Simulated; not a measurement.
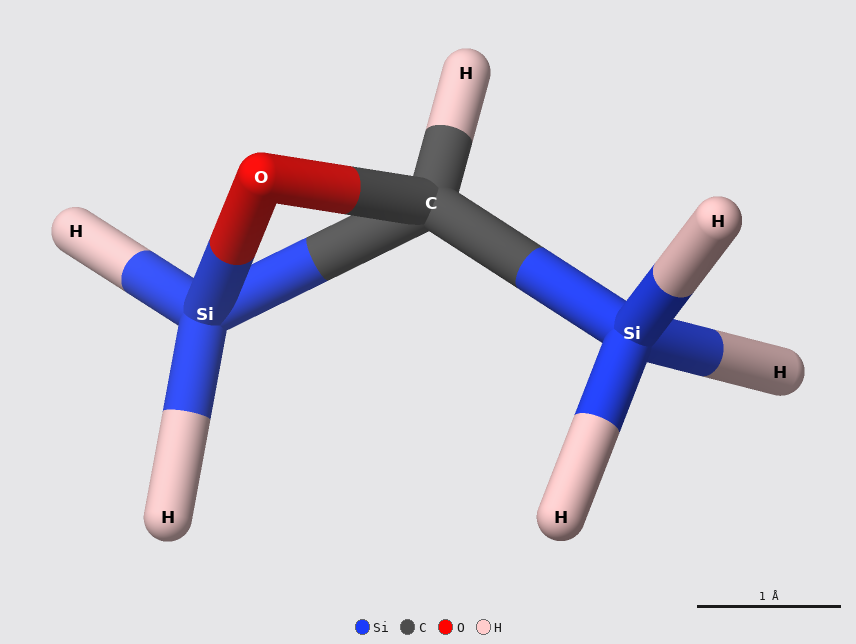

The structure as it stands in the input.

Input file:

```yaml
crystal:
  periodic: [false, false, false]
  atoms:
    - {symbol: Si, position_ang: [-0.128802, 1.521376, 0.272078]}
    - {symbol: C, position_ang: [-0.252149, -0.319140, 0.552737]}
    - {symbol: O, position_ang: [1.069743, -1.014605, 0.624569]}
    - {symbol: Si, position_ang: [0.212647, -1.548218, -0.692110]}
    - {symbol: H, position_ang: [-1.498036, 2.060905, 0.052111]}
    - {symbol: H, position_ang: [0.482194, 2.212731, 1.438385]}
    - {symbol: H, position_ang: [0.704794, 1.777568, -0.931617]}
    - {symbol: H, position_ang: [-0.921933, -0.650598, 1.348451]}
    - {symbol: H, position_ang: [0.710017, -1.156108, -2.027391]}
    - {symbol: H, position_ang: [-0.295573, -2.935210, -0.634314]}
basis:
  gaussian: {orbitals: "6-31G*"}
hamiltonian: {xc: {name: BLYP}, dispersion: d3bj}
md: {timestep: 0.5 fs, n_steps: 20, ensemble: nve, temperature: 500, initial_velocities: maxwell_boltzmann, seed: 218}
```

It was started with:

```sh
dft run in.yaml --threads 2 --pin off --events-out ev --progress --plain --max-ram 4352MiB
```

What the program printed (its end):

```
mean field -18933.24177185 eV, -695.7838017032 hartree, gradient 1.2e-5 eV, S^2 0.000000; 1 other end points of the search recorded, 0 dependent functions left out
the calculation of the forces begins
reference -18933.24212057 eV, -695.7838145187 hartree; 24, 24 occupied and 56, 56 virtual orbitals, 978 factors
md step    20: t =    10.00 fs  T =   269.5 K  F+E_penalty+E_count = -18933.70676390 eV  E_kin = 0.278675 eV  conserved = -18933.42808917 eV  (28 SCF iters)
Total energy: -18933.70711263 eV, -695.8009026615 hartree
Atom 0 at    -0.137541     1.536526     0.294535 Å, force     1.970245     0.229434    -0.691644 eV/Å
Atom 1 at    -0.311534    -0.277300     0.553028 Å, force     0.457549    -1.421227    -0.347149 eV/Å
Atom 2 at     1.121747    -0.992966     0.610268 Å, force    -0.537333    -0.205441     0.150643 eV/Å
Atom 3 at     0.226671    -1.590277    -0.699376 Å, force    -0.764968     1.307892     0.057434 eV/Å
Atom 4 at    -1.452639     1.983703    -0.133769 Å, force    -0.695691     0.601754    -0.089001 eV/Å
Atom 5 at     0.467120     2.235025     1.493968 Å, force    -0.398626     0.015927    -0.155617 eV/Å
Atom 6 at     0.922482     1.723334    -0.851033 Å, force    -0.853600    -0.025939     0.689612 eV/Å
Atom 7 at    -0.999820    -0.640489     1.348313 Å, force     0.431001    -0.005863    -0.137754 eV/Å
Atom 8 at     0.548079    -1.260926    -2.122920 Å, force     0.299712     0.108057     0.204223 eV/Å
Atom 9 at    -0.568807    -2.823601    -0.688684 Å, force     0.091711    -0.604594     0.319254 eV/Å
Dipole moment:    -0.296961    -0.165759    -0.175175 e Å
```

The calculation finished and met its thresholds.

Time and hardware: a run of the calculation behind this (10 atoms in its input) needed 24 s of wall time on 2 threads of AMD EPYC 7B13. The host was shared, so the time is rough. The program was a development build.
